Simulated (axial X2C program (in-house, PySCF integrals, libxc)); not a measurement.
Relativistic diatomic calculation, with input and output: BaTi

BaTi, single determinant with M_S = 2 and |Λ| = 2. Computed at this level: PBE0, spin-free X2C-1e, Ba dyall-cv3z, Ti dyall-cv3z (cores contracted) (axial X2C program (in-house, PySCF integrals, libxc)).

Input file:
```
{"zs": [56, 22], "q": 0, "bas": ["dyall-cv3z", "dyall-cv3z"], "levels": ["PBE0", "HF", "PBE50"], "cc": true, "r0": 3.32, "thr": -1.0, "nmax": 90, "npts": 10, "nst": 2, "ntry": 6}
```

The line is the task of a batch: nuclear charges, charge, bases, the levels to run, a first guess of the distance and further settings. This report covers PBE0 without spin-orbit coupling. The log is that of the reference distance 3.375 Å.

Hardware: 1 thread of Arm Neoverse V1, 24 GiB of memory available, shared host.

Launched within a batch (the task file carries these settings):
```bash
python <driver script> task.json out
```

Output:
```
spin-free X2C-1e  PBE0
basis functions 261  fitting functions 1374  grid points 5808
iter        total energy     max residual
   1      -8986.119521715     4.48e+00
   2      -8987.967361360     3.73e-02
   3      -8987.934773255     7.17e-02
   4      -8987.985541982     1.71e-02
   5      -8987.992549126     6.82e-03
   6      -8987.992933308     1.42e-03
   7      -8987.992981666     5.87e-04
   8      -8987.992990192     1.24e-04
   9      -8987.992993373     1.36e-04
  10      -8987.992996331     8.67e-05
  11      -8987.992997467     2.97e-05
  12      -8987.992997560     7.59e-06
  13      -8987.992997566     5.48e-06
  14      -8987.992997567     1.17e-06
converged
one-electron -12660.45165583  Coulomb 3721.27573434  exact exchange -59.58755881  xc functional -182.39879842  nuclear repulsion 193.16928114
```

The points of the curve:

```csv
R (Å),E (hartree),"dipole (D; origin at the first atom, positive when the second is positive)",highest filled (eV),lowest empty (eV)
3.172,−8987.991622,−1.29,−3.23,−1.65
3.274,−8987.992697,−1.32,−3.26,−1.66
3.375,−8987.992998,−1.39,−3.29,−1.68
3.493,−8987.992587,−1.48,−3.33,−1.70
3.611,−8987.991568,−1.59,−3.37,−1.72
```

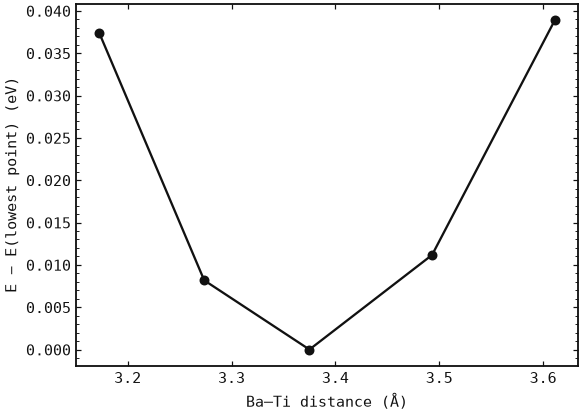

Figure 1. Energy at 5 bond lengths, for one set of occupations held fixed; the line joins the points. A polynomial of degree 3 through 5 points gives rₑ = 3.370 Å, ωₑ = 111.3 cm⁻¹ and Bₑ = 0.04172 cm⁻¹. The minimum lies 0.71 eV below Ba + Ti, each computed as one determinant at the same level.

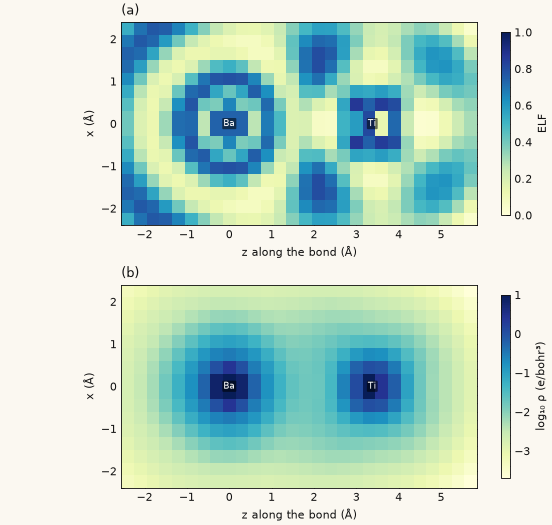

Figure 2. (a) electron localisation function; (b) electron density on a logarithmic scale, in a plane that holds the axis, at 3.38 Å, on points 0.3 Å apart (one half computed, the other mirrored); the structure near the nuclei is finer than these points.

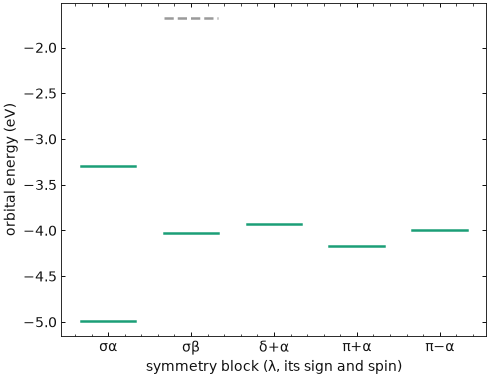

Figure 3. Orbital energies near the frontier at 3.38 Å, filled (solid) and empty (dashed); a label such as π−α means λ = −1 and α spin. The highest filled orbital (σα; 44 % Ba s, 21 % Ba p) lies at −3.29 eV, the lowest empty one (σβ; 33 % Ba s, 27 % Ba p) at −1.68 eV.

Key numbers:

| quantity | value |
| --- | --- |
| outcome | converged |
| bond length rₑ | 3.370 Å |
| ωₑ | 111.3 cm⁻¹ |
| energy at the minimum | −8987.99300 hartree |
| depth below the fragments | 0.71 eV |
| largest ⟨S²⟩ along the curve | 6.03 |
| wall time | 7.8 s |

Remarks:

To bear in mind: 5 of the 10 points asked for were kept.
